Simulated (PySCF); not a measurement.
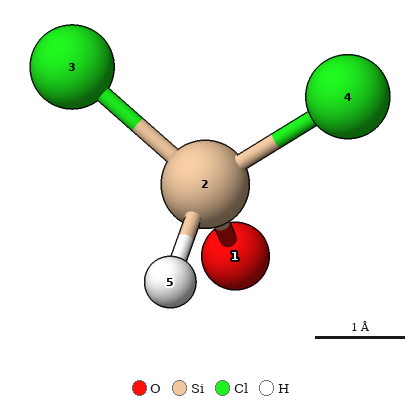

Figure 1. The structure as given in the input (ball-and-stick view, seen at a tilt; atoms are numbered from 1 in the order of the input).

## GW calculation, with input and output: SiHCl₂O

The run: GW calculation of SiHCl₂O, multiplicity 2. Method and program: G0W0 (BLYP)/pc-2, UKS (PySCF 2.14.0).

The geometry comes from this level: PBE0-D4/def2-TZVP.

The input (run.py):
```python
from pyscf import gto, dft
from pyscf.gw.ugw_ac import UGWAC

molecule = gto.Mole()
molecule.atom = 'input.xyz'
molecule.verbose = 3
molecule.basis = 'pc-2'
molecule.charge = 0
molecule.max_memory = 1860
molecule.spin = 1
molecule.build()

mf = dft.UKS(molecule, xc='blyp')
mf.grids.level = 4
mf.conv_tol = 1e-10
mf.kernel()
if not mf.converged:
    mf = mf.newton().run(mf.mo_coeff, mf.mo_occ)

energy = mf.e_tot
print('E(%s) = %.9f' % ('BLYP', energy))

nocc = molecule.nelec[0]
orbs = list(range(max(0, nocc - 2), min(molecule.nao, nocc + 2)))
mygw = UGWAC(mf)
mygw.orbs = orbs
mygw.kernel()
for s in range(2):
    print('spin', s)
    for p in orbs:
        print('%4d %12.4f %12.4f' % (p + 1, mf.mo_energy[s][p] * 27.211386, mygw.mo_energy[s][p] * 27.211386))
```

File input.xyz:
```
5
Cl2HOSi
O      0.092100    -0.719000     1.517100
Si     0.084300    -0.040000     0.014900
Cl    -0.523700     1.894600     0.060800
Cl    -1.112100    -1.056100    -1.269800
H      1.509200    -0.153100    -0.364300
```

Machine: 1 thread of Arm Neoverse V1, 24 GiB of memory available, shared host.

Command:
```bash
OMP_NUM_THREADS=1 python run.py
```

Log:
```
WARN: HOMO -0.329955651404631 >= LUMO -0.329955651404632

converged SCF energy = -1285.86867265875  <S^2> = 0.75288726  2S+1 = 2.0028852
E(BLYP) = -1285.868672659

WARN: Even tempered Gaussians are generated as DF auxbasis for  H O Cl Si

WARN: GW QP energies may not be sorted from min to max

spin 0
  28      -8.3704     -11.6699
  29      -7.9577     -11.0821
  30      -0.9211       1.9057
  31      -0.2543       2.4277
spin 1
  28      -7.7083     -10.6874
  29      -7.1747      -4.6645
  30      -0.8267       1.9950
  31      -0.1313       2.5199
```

Summary:

| quantity | value |
| --- | --- |
| outcome | converged |
| total energy | −1285.868673 hartree |
| basis functions | 146 |
| ⟨S²⟩ | 0.753 |
| dipole moment | 1.44 D |
| wall time | 1.7 min |
| peak memory | 1.4 GiB |
